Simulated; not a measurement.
## Single-point calculation, with input and output: Si₂C

The run: single-point calculation of Si₂C (6 atoms in the cell). Method and program: DFT PBE, scalar-relativistic, plane waves, PAW, spin-polarised.

The structure was made by a generator, so it may or may not be a known phase. Figures and captions count atoms from 1; the log counts them from 0 in places.

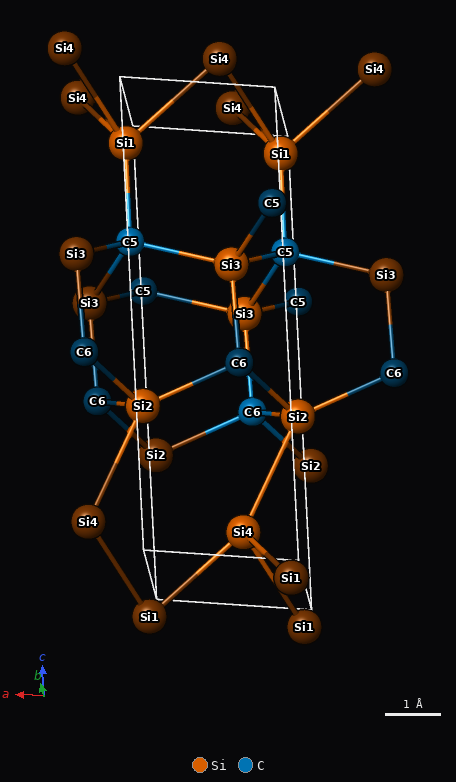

Fig. 1: The structure as given in the input (ball-and-stick view of the cell of the calculation, seen at an oblique angle; neighbours outside the cell are drawn fainter; atoms are numbered from 1 in the order of the input).

**Summary**

| quantity | value |
| --- | --- |
| outcome | converged |
| space group (tolerance 0.01 Å) | P1 (1) |
| electrons treated | 24 |
| free energy | −3043.9005 eV |
| Fermi energy | 10.057 eV |
| gap on the k-point mesh | none (metallic) |
| net moment of the cell | 0.00 μB |
| integrated absolute moment | 0.00 μB |
| pressure | 0.00 GPa |
| largest force (length of the vector) | 0.021 eV/Å |
| hardware | 1 thread of Arm Neoverse V2, 256 GiB of memory available, shared host |
| wall time | 24 s |
| peak memory | 0.35 GiB |

**Notes**

Warnings of the run: some starting moments were not kept.

**Input**
```yaml
crystal:
  lattice:
    - [3.1445936465, 0.0, 0.0]
    - [1.5264599574, 2.7548120547, 0.0]
    - [0.4819951801, 1.4620200726, 8.6523172293]
  atoms:
    - { symbol: Si, position: [0.0141887944, 0.5475355728, 0.9062253749] }
    - { symbol: Si, position: [0.9682675792, 0.8410726517, 0.3214661197] }
    - { symbol: Si, position: [0.3366447152, 0.0204016782, 0.6157879676] }
    - { symbol: Si, position: [0.3609462628, 0.805818676, 0.0718983556] }
    - { symbol: C, position: [0.0106702188, 0.646328422, 0.6878500575], spin: 1.0 }
    - { symbol: C, position: [0.3092824294, 0.1388429993, 0.3967721248], spin: 1.0 }
basis:
  ecutwfc: 420
kpoints:
  mp_grid: { grid: [6, 6, 2] }
hamiltonian:
  xc: pbe
scf:
  occupations: { method: gaussian, width: 0.1 }
  lower_state_search: "off"
output:
  forces: true
  stress: true
  eigenvalues: true
  populations: true
magnetization:
  spin_polarized: true
```

Launch command:
```bash
dft run input.yaml --threads 1 --pin off --max-ram 2560MiB --backend cpu --events-out ev --progress --plain --runs-dir out
```

**The program's output**
```
Engine: dft, aarch64-unknown-linux-gnu
Pseudopotentials: kind: paw
Pseudopotential: Si, paw, valence charge 4, recommended cutoff 420 eV (normal), Si.paw
Pseudopotential: C, paw, valence charge 4, recommended cutoff 420 eV (normal), C.paw
Functional definition: PBE
  parameter kappa = 0.804
  parameter beta = 0.06672455060314922
  exchange = pbe_x(kappa = kappa, mu = beta*pi^2/3)
  correlation = pbe_c(beta = beta)
Crystal: 6 atoms, lattice volume = 74.953 Å³
Basis set: ecut = 420 eV, 1465 PW (Γ), exchange–correlation on 48×48×120 points (8 copies of the dense FFT grid, shifted against one another)
Bands: 19, of which v1, the nominal top of the filled ones, is band 12 counted from 1 (11 counted from 0)
Symmetry: 1 space group operations
Space group: P1 (ITA 1), of the structure as read, at distance tolerance 4.2e-5 Å
Magnetic group: BNS 1.1 (UNI 1), of the structure as read, at distance tolerance 4.2e-5 Å
k-points: 40 of 72 (time reversal used)
Non-local potential: Si, projectors of the file, l = 0: 2, l = 1: 2, l = 2: 2
Non-local potential: C, projectors of the file, l = 0: 2, l = 1: 2, l = 2: 1
PAW form: soft (Blöchl's): semilocal exchange-correlation on the pseudo side does not see the compensation charge
PAW one-centre angular grid: Si, 110 points (default); XC on 64 Gauss nodes
PAW one-centre angular grid: C, 110 points (default); XC on 64 Gauss nodes
Initial density: superposition of atomic densities (chi_scale 0.1, normalization cell, long waves kept (reshape's long-wave potential 0.56 eV rms))
Starting moments: Σ|m| = 2 μB on 2 of 6 sites
Initial wavefunctions: pseudopotential atomic-orbital guess
Functional: x = pbe(κ = 0.804, μ = 0.2195149727645171), c = pbe(β = 0.06672455060314922)
SCF iter   1: F=—  HF=-3046.294229 eV  |F-HF|=—  |Δ(HF+E_count)|=         —  Δρ=6.96e-2 (↑3.83e-2 ↓6.96e-2)  dr2=1.00e1  dr2_m=4.73e-1  M=0.064 μB ∫|m|=0.451 μB  β_m=0.30  ethr=3.10e-3  ⟨swp⟩=6.3  Hψ=8954  notcnv=0
preconditioner: auto → none  [metal: Δε(μ)=0.053 eV  Ē_g=10.858 eV  σ=0.100 eV  W_gap=0.29  n_scr=6 (ndim 8)  ℏωp=21.0 eV  f_vac=0.000  D(μ)=1.22/eV (n_scr^D=4)  sad-step TF]
SCF iter   2: F=—  HF=-3044.846659 eV  |F-HF|=—  |Δ(HF+E_count)|=    1.45e0  Δρ=4.48e-2 (↑2.56e-2 ↓4.48e-2)  dr2=4.39e0  dr2_m=2.48e-1  M=0.056 μB ∫|m|=0.349 μB  β_m=0.30  ethr=3.10e-3  ⟨swp⟩=2.2  Hψ=3416  notcnv=0  defer=167
SCF iter   3: F=—  HF=-3043.898391 eV  |F-HF|=—  |Δ(HF+E_count)|=   9.48e-1  Δρ=1.99e-2 (↑1.52e-2 ↓1.99e-2)  dr2=8.82e-1  dr2_m=1.42e-1  M=0.028 μB ∫|m|=0.271 μB  β_m=0.30  ethr=3.10e-3  ⟨swp⟩=3.5  Hψ=3723  notcnv=0  defer=173
SCF iter   4: F=—  HF=-3043.837080 eV  |F-HF|=—  |Δ(HF+E_count)|=   6.13e-2  Δρ=1.41e-2 (↑1.41e-2 ↓1.18e-2)  dr2=1.29e-1  dr2_m=7.89e-2  M=0.032 μB ∫|m|=0.217 μB  β_m=0.30  ethr=3.10e-3  ⟨swp⟩=2.2  Hψ=2462  notcnv=0  defer=173
SCF iter   5: F=—  HF=-3043.867779 eV  |F-HF|=—  |Δ(HF+E_count)|=   3.07e-2  Δρ=9.14e-3 (↑9.14e-3 ↓7.99e-3)  dr2=9.52e-2  dr2_m=4.42e-2  M=0.025 μB ∫|m|=0.174 μB  β_m=0.30  ethr=5.38e-4  ⟨swp⟩=2.1  Hψ=2166  notcnv=0  defer=177
SCF iter   6: F=—  HF=-3043.875764 eV  |F-HF|=—  |Δ(HF+E_count)|=   7.98e-3  Δρ=6.34e-3 (↑6.34e-3 ↓5.93e-3)  dr2=2.54e-3  dr2_m=2.53e-2  M=0.018 μB ∫|m|=0.140 μB  β_m=0.30  ethr=3.97e-4  ⟨swp⟩=2.2  Hψ=1919  notcnv=0  defer=176
SCF iter   7: F=—  HF=-3043.886169 eV  |F-HF|=—  |Δ(HF+E_count)|=   1.04e-2  Δρ=4.67e-3 (↑4.67e-3 ↓4.59e-3)  dr2=4.86e-4  dr2_m=1.46e-2  M=0.014 μB ∫|m|=0.112 μB  β_m=0.30  ethr=1.06e-5  ⟨swp⟩=2.3  Hψ=2424  notcnv=0  defer=176
Mixer restart at iter 7: flushing history
spin-set hold released at iteration 7 (site moments contracting): the magnetisation degrees of freedom join the quasi-Newton model from the next iteration; the mixer history was flushed
SCF iter   8: F=—  HF=-3043.891959 eV  |F-HF|=—  |Δ(HF+E_count)|=   5.79e-3  Δρ=3.58e-3 (↑3.58e-3 ↓3.49e-3)  dr2=1.93e-4  dr2_m=8.52e-3  M=0.010 μB ∫|m|=0.090 μB  β_m=0.65  ethr=2.02e-6  ⟨swp⟩=2.0  Hψ=2316  notcnv=0  defer=176
SCF iter   9: F=—  HF=-3043.901198 eV  |F-HF|=—  |Δ(HF+E_count)|=   9.24e-3  Δρ=6.23e-4 (↑5.32e-4 ↓6.23e-4)  dr2=6.75e-3  dr2_m=6.66e-5  M=0.000 μB ∫|m|=0.014 μB  β_m=0.44  ethr=8.04e-7  ⟨swp⟩=3.2  Hψ=3215  notcnv=0  defer=176
SCF iter  10: F=—  HF=-3043.900326 eV  |F-HF|=—  |Δ(HF+E_count)|=   8.72e-4  Δρ=3.26e-4 (↑3.26e-4 ↓3.24e-4)  dr2=1.62e-4  dr2_m=6.61e-5  M=0.000 μB ∫|m|=0.013 μB  β_m=0.52  ethr=8.04e-7  ⟨swp⟩=2.8  Hψ=2569  notcnv=0  defer=176
SCF iter  11: F=—  HF=-3043.900423 eV  |F-HF|=—  |Δ(HF+E_count)|=   9.73e-5  Δρ=1.42e-4 (↑1.42e-4 ↓1.36e-4)  dr2=6.33e-6  dr2_m=1.28e-5  M=0.000 μB ∫|m|=0.006 μB  β_m=0.67  ethr=6.76e-7  ⟨swp⟩=2.1  Hψ=2304  notcnv=0  defer=176
SCF iter  12: F=—  HF=-3043.900495 eV  |F-HF|=—  |Δ(HF+E_count)|=   7.16e-5  Δρ=6.17e-5 (↑5.99e-5 ↓6.17e-5)  dr2=8.27e-5  dr2_m=6.02e-7  M=0.000 μB ∫|m|=0.001 μB  β_m=0.67  ethr=2.64e-8  ⟨swp⟩=3.0  Hψ=2633  notcnv=0  defer=176
SCF iter  13: F=—  HF=-3043.900483 eV  |F-HF|=—  |Δ(HF+E_count)|=   1.18e-5  Δρ=2.20e-5 (↑1.92e-5 ↓2.20e-5)  dr2=2.57e-6  dr2_m=8.60e-8  M=0.000 μB ∫|m|=0.001 μB  β_m=0.55  ethr=2.64e-8  ⟨swp⟩=2.7  Hψ=2347  notcnv=0  defer=176
iter 14 did not close the SCF: its close was put off for a magnetic moment that had not settled (scf_convergence_deferred on its scf_iter line)
SCF iter  14: F=-3043.900483 eV  HF=-3043.900483 eV  |F-HF|=4.06e-8  |Δ(HF+E_count)|=   3.07e-7  Δρ=6.68e-6 (↑6.37e-6 ↓6.68e-6)  dr2=4.29e-8  dr2_m=2.38e-8  M=0.000 μB ∫|m|=0.000 μB  β_m=0.57  ethr=4.17e-10  ⟨swp⟩=10.1  Hψ=9024  notcnv=0
iter 15 did not close the SCF: its close was put off for a magnetic moment that had not settled (scf_convergence_deferred on its scf_iter line)
SCF iter  15: F=-3043.900483 eV  HF=-3043.900483 eV  |F-HF|=1.38e-8  |Δ(HF+E_count)|=   7.55e-8  Δρ=3.09e-6 (↑3.09e-6 ↓2.87e-6)  dr2=3.76e-9  dr2_m=5.51e-9  M=0.000 μB ∫|m|=0.000 μB  β_m=0.62  ethr=1.79e-10  ⟨swp⟩=2.0  Hψ=5016  notcnv=0
iter 16 did not close the SCF: its close was put off for a magnetic moment that had not settled (scf_convergence_deferred on its scf_iter line)
SCF iter  16: F=-3043.900483 eV  HF=-3043.900483 eV  |F-HF|=2.87e-9  |Δ(HF+E_count)|=   1.86e-8  Δρ=1.58e-6 (↑1.52e-6 ↓1.58e-6)  dr2=1.58e-9  dr2_m=1.46e-9  M=0.000 μB ∫|m|=0.000 μB  β_m=0.64  ethr=1.57e-11  ⟨swp⟩=1.9  Hψ=4432  notcnv=0
iter 17 did not close the SCF: its close was put off for a magnetic moment that had not settled (scf_convergence_deferred on its scf_iter line)
SCF iter  17: F=-3043.900483 eV  HF=-3043.900483 eV  |F-HF|=1.81e-10  |Δ(HF+E_count)|=   5.83e-9  Δρ=4.14e-7 (↑4.14e-7 ↓3.77e-7)  dr2=1.20e-10  dr2_m=9.67e-11  M=0.000 μB ∫|m|=0.000 μB  β_m=0.66  ethr=6.57e-12  ⟨swp⟩=1.2  Hψ=4185  notcnv=0
SCF iter  18: F=-3043.900483 eV  HF=-3043.900483 eV  |F-HF|=2.73e-12  |Δ(HF+E_count)|=  3.69e-10  Δρ=1.99e-7 (↑1.67e-7 ↓1.99e-7)  dr2=6.44e-11  dr2_m=1.78e-11  M=0.000 μB ∫|m|=0.000 μB  ethr=1.00e-12  ⟨swp⟩=1.0  Hψ=4034  notcnv=0
WARN: the starting moments were not kept: the SCF closed with an absolute magnetisation of 9.0e-6 μB, where they sum to 2 μB in size (2 sites). That is at most 0.1 of that sum. Measured as dr2_m measures the in/out step, that magnetisation stands 7.6e-12 eV from none, at or under the dr2_threshold of 1.0e-7 eV: it is no larger than a step whose dr2_m would equal this threshold. The system may hold no moment; this SCF shows only that its start led to no more than that. To try another start: raise the starting moments (crystal.atoms[].spin, magnetization.per_species, magnetization.initial_magnetization, or on a non-collinear deck that types none of these the spinor_matrix: blocks that start its atoms; where the total moment is fixed, keep their sum and leave initial_magnetization as it is; typed ones take the place of any that the run laid by itself, positive ones on a crystal's lanthanoids without a Hubbard term where scf.initial_density.shell_occupations: [] is typed) or, if the notice of its spin-set hold's release reads "site moments contracting" or "site moments show no strong build", lengthen the hold (scf.mixing.spin_hold: { on: { confirm: 4 } }). Each may lead to a state that holds a moment. A second SCF, from the converged charge density, with the starting moments and any scf.initial_density.shell_occupations laid on it anew, would have followed, and was not run: the deck does not ask for one (magnetization.retry_lost_moments is false, the default). To let it run, set magnetization.retry_lost_moments: true and run the deck again, where that key's refused combinations let it; where memory then withholds it, that run's warning says so.
SCF 1 converged in 18 iterations: F = -3043.900483 eV  dr2 = 6.44e-11
  greatest PAW one-centre occupation: 0.665 electrons in one spin orbital (limit 2), on the Si atom at site 3 (counted from 0), in its partial waves of l = 0
```

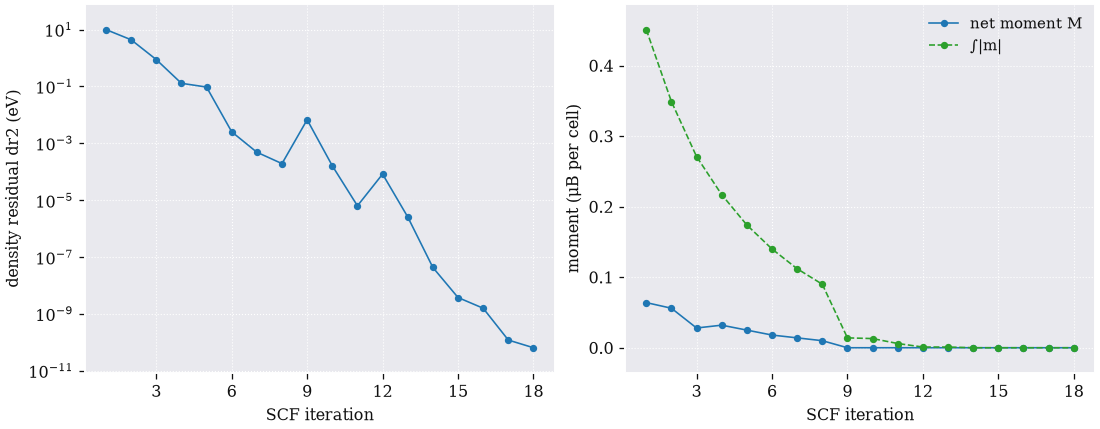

Fig. 2: Convergence of the self-consistent field: density residual dr2 and magnetic moment against the SCF iteration. The residual falls unevenly and jumps up by a factor of two or more 2 times on the way down. The net moment stays at 0.0 μB per cell, and ∫|m| falls to zero.

```
SCF converged after 18 iterations
Magnetization: 0.0000 μB (12.0000 up, 12.0000 down)
Absolute magnetization: 0.0000 μB (∫|ρ↑−ρ↓|, with the PAW one-centre terms)
Spin contamination: 0.0000 ħ² per cell (⟨S²⟩ above its minimum at these occupations)
Per-site moments (μB) at R_I (Å): [(1.3285650953851298e-7, 0.779771170129547), (3.7925590880443354e-7, 0.7970687647442308), (1.897203738003346e-7, 0.7817019955912546), (9.746321356528643e-8, 0.9496560004501946), (-2.8456304412733926e-7, 0.779771170129547), (-1.7609865066045276e-7, 0.7817019955912546)]
Free energy (F): -3043.900483 eV
Harris-Foulkes:  -3043.900483 eV  (|F-HF|=2.73e-12)
Internal energy: -3043.895773 eV  (E = F + TS)
E sigma→0 (E₀):  -3043.898128 eV
Entropy (-TS):   -0.004710 eV (-0.785 meV/atom)
Fermi energy:    10.056798 eV
--- Per-component energies (eV) ---
  E_band       = 77.666266
  E_kinetic    = 348.798392
  E_local      = -299.352141  (includes V_loc(G=0)·N_el)
  E_nonlocal   = 154.563560
  E_hartree    = 103.802244
  E_xc         = -320.900187
  E_vxc        = -311.656922  (∫ρ·V_xc dr)
  E_paw        = -2248.697263  (= ΣΔE_a)
  E_vpaw       = -22.291196  (= ΣTr[D̂ρ^β])
  E_aug_tail   = 0.000038  (compensation charges beyond the density's cutoff)
  E_ewald      = -782.110417
  E_smearing   = -0.004710  (= −TS)
  E_closure    = 0.000000  (closes the sum)
  Σ components = -3043.900483   (vs F -3043.900483, Δ=0.00e0)
--- Forces (eV/Å), atoms counted from 1 ---
  atom   1  Si    -0.01016081    -0.00474928     0.00637506
  atom   2  Si     0.00867901     0.00925399     0.01621605
  atom   3  Si    -0.00118344    -0.00585063    -0.00234656
  atom   4  Si    -0.00268613     0.00184086    -0.01353999
  atom   5  C      0.00872613     0.00298266    -0.00857613
  atom   6  C     -0.00337485    -0.00347748     0.00186824
  max |Σ_I F_I| component: 3.32e-6 eV/Å
--- Stress (GPa, compression-positive) ---
        0.019859      -0.034866      -0.018656
       -0.034866      -0.073148      -0.021375
       -0.018656      -0.021374       0.046224
  P = ⅓ Tr σ = -0.0024 GPa (-0.024 kbar)
--- Band table (eV; the first three rows and the last of 80) ---
  k-point 0 ↑: bands = ["-6.1687", "-4.5260", "-2.9692", "1.8046", "2.2548", "7.1949", "7.3742", "7.9870", "8.0370", "8.2182", "10.9319", "12.5631", "12.9105", "13.0049", "14.4881", "14.6195", "14.9252", "15.1388", "15.2429"]
  k-point 1 ↑: bands = ["-6.1071", "-4.8175", "-2.3420", "0.0993", "5.0092", "5.7616", "7.1939", "7.3717", "8.0359", "8.2240", "12.1358", "12.5353", "12.9223", "13.0071", "14.1215", "14.5616", "14.7622", "15.2577", "15.9148"]
  k-point 2 ↑: bands = ["-5.7272", "-4.1370", "-2.4259", "1.8376", "2.9018", "5.3322", "6.2279", "6.7874", "7.7074", "7.8596", "9.4831", "11.4142", "11.8299", "13.0578", "14.0013", "14.4566", "15.0178", "15.5280", "15.8490"]
  k-point 39 ↓: bands = ["-3.1244", "-2.2734", "0.4318", "0.7026", "1.4877", "2.7911", "4.1269", "5.3424", "5.6428", "6.4708", "6.7454", "9.3099", "9.7650", "11.0193", "11.9949", "12.6153", "13.3518", "14.1138", "15.5566"]
--- Löwdin populations: 6 sites ---
  site symbol       q [e]    m [muB]
     0     Si      3.6757     0.0000
     1     Si      3.2302     0.0000
     2     Si      2.9561     0.0000
     3     Si      3.9903     0.0000
     4      C      4.9235    -0.0000
     5      C      4.9176    -0.0000
  spilling = 0.012775 (of n_electrons = 24.000000)
```

**File populations.tsv**
```
# site	symbol	l	j	q_up	q_dn
# orbitals = lowdin
# n_electrons = 24.000000
# spilling = 0.012775
0	Si	0_3S	-	0.562534	0.562534
0	Si	1_3P	-	1.275316	1.275315
1	Si	0_3S	-	0.517863	0.517862
1	Si	1_3P	-	1.097228	1.097227
2	Si	0_3S	-	0.469939	0.469939
2	Si	1_3P	-	1.008136	1.008135
3	Si	0_3S	-	0.650475	0.650475
3	Si	1_3P	-	1.344699	1.344698
4	C	0_2S	-	0.595754	0.595755
4	C	1_2P	-	1.865979	1.865979
5	C	0_2S	-	0.600109	0.600109
5	C	1_2P	-	1.858675	1.858675
```
